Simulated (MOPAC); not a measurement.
**PM7- run of CH5GeIO (SMILES C[O][GeH2][I])**

What is the vertical ionisation energy of CH5GeIO at PM7-? 

The calculation is run with MOPAC 23.2.5.

4 further runs of the same task are left out: 2 that didn't finish, 2 set aside as unsound or not needed.

### Step 1. Starting point

CH5GeIO has 9 atoms, charge 0, and is taken as a singlet. As SMILES, `C[O][GeH2][I]`. Geometry: optimised at PM7-. This is one conformer, not always the lowest.

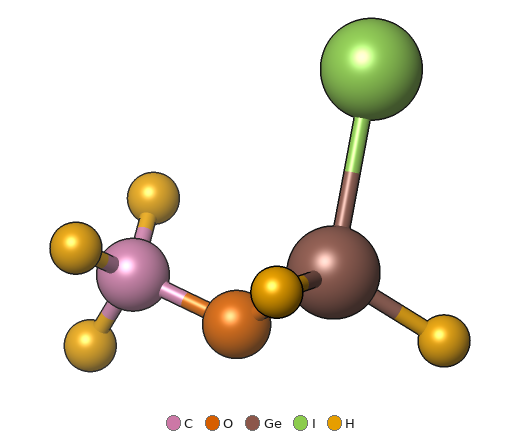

Viewed from a chosen angle; carbon pink, oxygen orange, germanium brown, iodine green, hydrogen amber.

### Step 2. The harmonic vibrations at PM7-

Input file job.mop:

```
PM7- THERMO(298,398,100) FORCE THREADS=1 AUX(PRECISION=6)
CH5GeIO charge 0
C[O][GeH2][I]
C 0.748007 1 0.796773 1 0.674109 1
O 0.178717 1 0.225063 1 -0.437671 1
Ge -0.599804 1 -1.278775 1 -0.598769 1
I 0.533154 1 -3.000501 1 0.508147 1
H 0.948600 1 1.840657 1 0.380343 1
H 0.052963 1 0.763074 1 1.523940 1
H 1.689310 1 0.282738 1 0.914763 1
H -1.963781 1 -1.136819 1 0.026105 1
H -0.482710 1 -1.495147 1 -2.088554 1
```

Started as:

```sh
$ mopac job.mop
```

job.out:

```text
MOPAC v23.2.5
PM7- CALCULATION RESULTS
[...]
           Empirical Formula: C H5 O Ge I  =     9 atoms
      MOLECULAR POINT GROUP   :   C1
[...]
 DIPOLE           X         Y         Z       TOTAL
 POINT-CHG.     1.338     0.440     1.986     2.435
 HYBRID        -0.091    -0.759     0.299     0.821
 SUM            1.246    -0.319     2.285     2.622
          GRADIENT NORM =   0.05274
[...]
          ZERO POINT ENERGY      33.637 KCAL/MOL
[...]
 FREQUENCY            52.87         C 1 -- H 6         +24.3% (999.0%)     63.2%
[...]
 FREQUENCY           110.11         C 1 -- H 6         +24.6% (506.5%)      0.0%
[...]
 FREQUENCY          2159.62         Ge3 -- H 8         +50.7% ( 68.0%)     99.8%
[...]
 FREQUENCY          2645.19         C 1 -- H 7         +64.8% ( 83.4%)     99.7%
[...]
 FREQUENCY          2646.66         C 1 -- H 6         +53.0% ( 75.3%)     98.5%
[...]
 FREQUENCY          2733.36         C 1 -- H 5         +35.2% ( 57.0%)     96.6%
[...]
   TEMP. (K)   PARTITION FUNCTION   H.O.F.    ENTHALPY  HEAT CAPACITY ENTROPY
                                   KCAL/MOL   CAL/MOLE    CAL/K/MOL  CAL/K/MOL
 298.00  VIB.     0.7038D+02                  2587.5800    15.4794    17.1366
         ROT.     0.3568D+06                   888.2803     2.9808    28.3872
         INT.     0.2511D+08                  3475.8603    18.4603    45.5238
         TRA.     0.3428D+28                  1480.4672     4.9680    42.2313
         TOT.                      -48.092    4956.3275    23.4283    87.7551
 298.00  VIB.     0.7038D+02                  2587.5800    15.4794    17.1366
         ROT.     0.3568D+06                   888.2803     2.9808    28.3872
[...]
           FORCE CONSTANT IN CARTESIAN COORDINATES (Millidynes/A)
    ATOM   CHEMICAL       X               Y               Z
   NUMBER   SYMBOL  FORCE CONSTANT  FORCE CONSTANT  FORCE CONSTANT
      1       C        7.876488        6.197089        6.122489
      2       O        8.186349        2.220670        0.702138
      3      Ge        3.174683        2.937113        2.745381
      4       I        0.263479        0.963054        0.744818
      5       H        1.051604        3.608437        0.677676
      6       H        1.266759        1.803190        2.303578
      7       H        1.233131        0.847914        3.302264
      8       H        0.218016        0.602645        2.220298
      9       H        1.813116        0.698304        0.523808
[...]
 * JOB ENDED NORMALLY *
[...]
```

It took 0.12 s on 1 thread of Intel Xeon 6975P-C (Granite Rapids), shared host.

### Step 3. The doublet cation: the energy at PM7-

Input file job.mop:

```
DISP 1SCF CHARGE=1 PM7- AUX(PRECISION=9) THREADS=1
CH5GeIO

C      0.748007 +1     0.796773 +1     0.674109 +1
O      0.178717 +1     0.225063 +1    -0.437671 +1
Ge    -0.599804 +1    -1.278775 +1    -0.598769 +1
I      0.533154 +1    -3.000501 +1     0.508147 +1
H      0.948600 +1     1.840657 +1     0.380343 +1
H      0.052963 +1     0.763074 +1     1.523940 +1
H      1.689310 +1     0.282738 +1     0.914763 +1
H     -1.963781 +1    -1.136819 +1     0.026105 +1
H     -0.482710 +1    -1.495147 +1    -2.088554 +1
```

Started as:

```sh
$ mopac job.mop
```

job.out:

```text
MOPAC v23.2.5
PM7- CALCULATION RESULTS
[...]
           Empirical Formula: C H5 O Ge I  =     9 atoms
      MOLECULAR POINT GROUP   :   C1
[...]
     SCF FIELD WAS ACHIEVED
[...]
                              SUM =        161.82548 KCAL/MOL = FINAL HEAT OF FORMATION
          TOTAL ENERGY            =       -788.66619 EV
          ELECTRONIC ENERGY       =      -2207.23445 EV
          CORE-CORE REPULSION     =       1418.56826 EV
          COSMO AREA              =        135.98 SQUARE ANGSTROMS
          COSMO VOLUME            =        130.40 CUBIC ANGSTROMS
          IONIZATION POTENTIAL    =         14.366897 EV
          ALPHA SOMO LUMO (EV)    =        -14.367 -4.889
          BETA  SOMO LUMO (EV)    =        -14.426 -8.934
          NO. OF ALPHA ELECTRONS  =         13
          NO. OF BETA  ELECTRONS  =         12
          MOLECULAR WEIGHT        =        232.5444         POINT GROUP:  C1
[...]
                             CARTESIAN COORDINATES
   1    C        0.748007000     0.796773000     0.674109000
   2    O        0.178717000     0.225063000    -0.437671000
   3   Ge       -0.599804000    -1.278775000    -0.598769000
   4    I        0.533154000    -3.000501000     0.508147000
   5    H        0.948600000     1.840657000     0.380343000
   6    H        0.052963000     0.763074000     1.523940000
   7    H        1.689310000     0.282738000     0.914763000
   8    H       -1.963781000    -1.136819000     0.026105000
   9    H       -0.482710000    -1.495147000    -2.088554000
           Empirical Formula: C H5 O Ge I  =     9 atoms
      MOLECULAR POINT GROUP   :   C1
[...]
              NET ATOMIC CHARGES AND DIPOLE CONTRIBUTIONS
  ATOM NO.   TYPE          CHARGE      No. of ELECS.   s-Pop       p-Pop       d-Pop
    1          C          -0.083831        4.0838     1.07385     3.00998
    2          O          -0.692536        6.6925     1.74551     4.94703
    3         Ge           0.474470        3.5255     1.14897     2.37656
    4          I           0.572838        6.4272     1.80299     4.61688     0.00729
    5          H           0.172634        0.8274     0.82737
    6          H           0.116088        0.8839     0.88391
    7          H           0.113006        0.8870     0.88699
    8          H           0.147135        0.8529     0.85286
    9          H           0.180196        0.8198     0.81980
 DIPOLE           X         Y         Z       TOTAL
 POINT-CHG.    -1.616    -2.727     0.618     3.229
 HYBRID         0.027     0.675    -0.230     0.714
 SUM           -1.589    -2.051     0.387     2.624
[...]
                    (S**2)  =    0.756887
[...]
 * JOB ENDED NORMALLY *
[...]
```

Wall time 0.04 s (1 thread of Intel Xeon 6975P-C (Granite Rapids), shared host).

### Step 4. Summary of results

At PM7-:

| quantity | value |
| --- | --- |
| run 2, PM7-: heat of formation | -48.1 kcal/mol |
| run 2, PM7-: lowest harmonic wavenumber | 53 cm⁻¹ |
| run 2, PM7-: highest harmonic wavenumber | 2733 cm⁻¹ |
| run 2, PM7-: zero-point energy | 140.7 kJ/mol |
| doublet cation: total energy | -28.98295 Eh |
| doublet cation: HOMO energy (over α and β) | -14.37 eV |
| doublet cation: LUMO energy (over α and β) | -8.93 eV |
| doublet cation: heat of formation | 161.8 kcal/mol |
| doublet cation: ⟨S²⟩ | 0.757 |
| vertical ionisation energy (to the doublet cation) | 9.103 eV |

**Reading.** The vertical ionisation energy comes to 9.10 eV (210 kcal/mol). All 21 modes (run 2, PM7-) are real, so the shape is a minimum at this level.
